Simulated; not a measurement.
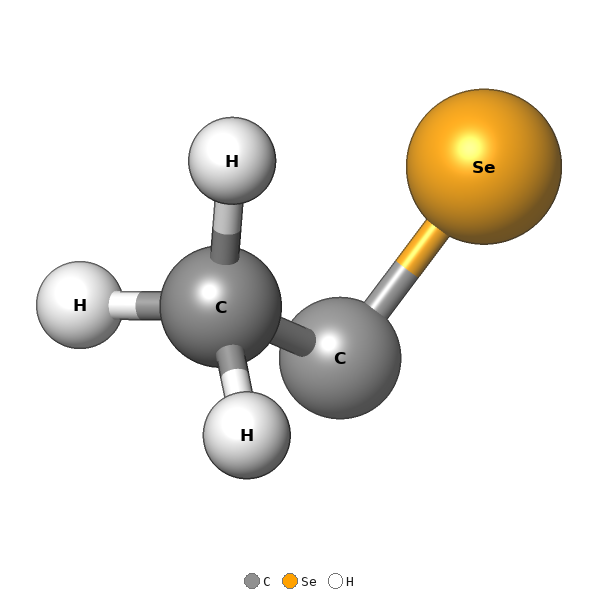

The picture shows the input geometry.

Input:

```yaml
crystal:
  periodic: [false, false, false]
  atoms:
    - {symbol: C, position_ang: [-0.216506, 0.242539, -0.230949]}
    - {symbol: C, position_ang: [-0.266466, -0.928583, 0.443051]}
    - {symbol: Se, position_ang: [1.250527, -0.906951, 1.040735]}
    - {symbol: H, position_ang: [-1.048983, 0.759128, 0.284828]}
    - {symbol: H, position_ang: [0.716504, 0.981024, -0.293904]}
    - {symbol: H, position_ang: [-0.435076, -0.147157, -1.243762]}
basis:
  gaussian: {orbitals: def2-SVPD}
total_charge: -1
hamiltonian: {xc: pbe, dispersion: d4}
relax: {f_tol: 0.03, max_steps: 250}
```

It was started with:

```sh
dft run in.yaml --threads 2 --pin off --events-out ev --progress --plain --max-ram 4352MiB
```

Result (its end):

```
mean field -67449.16238665 eV, -2478.7109990251 hartree, gradient 2.7e-5 eV, S^2 0.000000; 1 other end points of the search recorded, 0 dependent functions left out
the calculation of the forces begins
reference -67449.16242771 eV, -2478.7110005339 hartree; 25, 25 occupied and 80, 80 virtual orbitals, 981 factors
Total energy: -67449.28266162 eV, -2478.7154190488 hartree
Atom 0 at    -0.272903     0.294471    -0.284375 Å, force    -0.005170    -0.018579     0.009057 eV/Å
Atom 1 at    -0.134706    -0.976554     0.524725 Å, force     0.003785     0.003540    -0.000590 eV/Å
Atom 2 at     1.512133    -1.179538     1.307395 Å, force    -0.000526     0.002945    -0.001984 eV/Å
Atom 3 at    -1.148071     0.864302     0.108247 Å, force    -0.000048     0.005951    -0.004721 eV/Å
Atom 4 at     0.617080     0.980964    -0.333811 Å, force     0.002591    -0.000670     0.001425 eV/Å
Atom 5 at    -0.573534     0.016355    -1.322183 Å, force    -0.000632     0.006814    -0.003187 eV/Å
Dipole moment:     0.186044     0.247896    -0.072108 e Å
```

Cost: the run behind this (6 atoms in its input) took 10 s of wall time on 2 threads of Intel Xeon Platinum 8259CL. The host was shared with other jobs. The program was a development build.
